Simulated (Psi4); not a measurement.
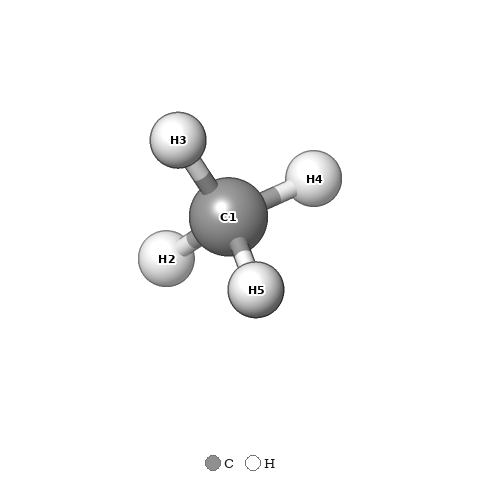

Structure of CH₄, SMILES C.

Unscaled harmonic wavenumbers and double-harmonic intensities, B3LYP/6-31+G(d) with Psi4, at a geometry relaxed at this level, isolated molecule. Modes within 2 cm⁻¹ of each other count as one line, with their intensities summed. Lorentzian lines of 24 cm⁻¹ full width. Close modes add up in the curve.

**Predict the infrared spectrum.**

The most intense lines lie at 3150.8 cm⁻¹ (78.9 km/mol) and 1366.8 cm⁻¹ (60.7 km/mol). It has no imaginary mode, so it is a minimum.

```csv
cm⁻¹,km/mol
1366.8 (×3),60.7
1582.3 (×2),0.0
3044.7,0.0
3150.8 (×3),78.9
```

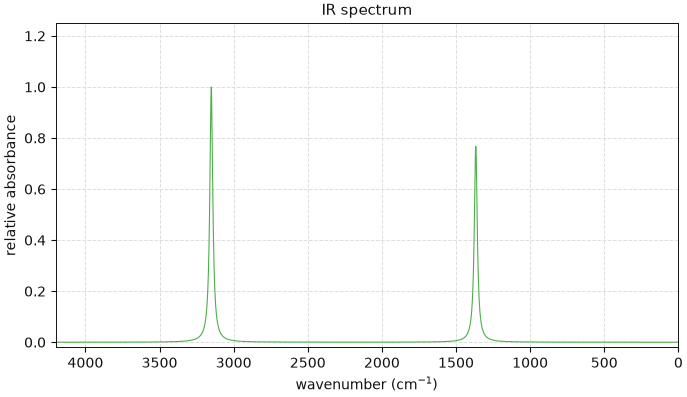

Known limits of this run: double-zeta basis.

Cost: the Psi4 run behind this (5 atoms in its input) took 69 s on one thread of AMD EPYC 7R43 (Zen 3). The host was shared, so the time is rough.
